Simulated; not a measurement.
# F on Ca(111): the work function

The potential energy of an electron, averaged over planes parallel to the surface, for a clean slab of Ca(111) and one with F on its upper face (RPBE). Zero is each slab's Fermi level.

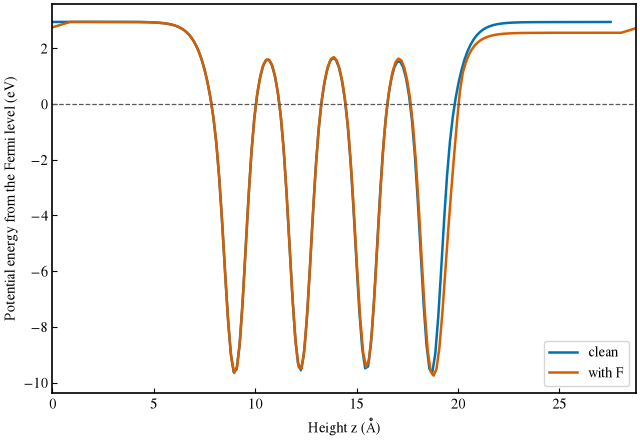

There is one F atom to 27.0 Å² of surface. F lowers the work function of the covered face from 2.94 to 2.56 eV; the bare lower face of the same slab stays at 2.95 eV. A drop means that the layer carries a dipole with its positive end outwards, of 0.06 e Å for each adsorbate. The slopes at the cell's edges are the counter-step of the dipole correction.

Unless a measurement is named, the values are calculated.

Wall times of the underlying runs (RPBE, cutoff 420 eV), all on 4 threads of Intel Xeon Platinum 8259CL at 2.50GHz (Skylake/Cascade Lake), shared host:

| run | formula | atoms | k-mesh | wall time |
| --- | --- | --- | --- | --- |
| relaxation of atoms | Ca | 4 | 9×9×1 | 13 s |
| relaxation of atoms and DOS | Ca8F | 18 | 5×5×1 | 11 min |
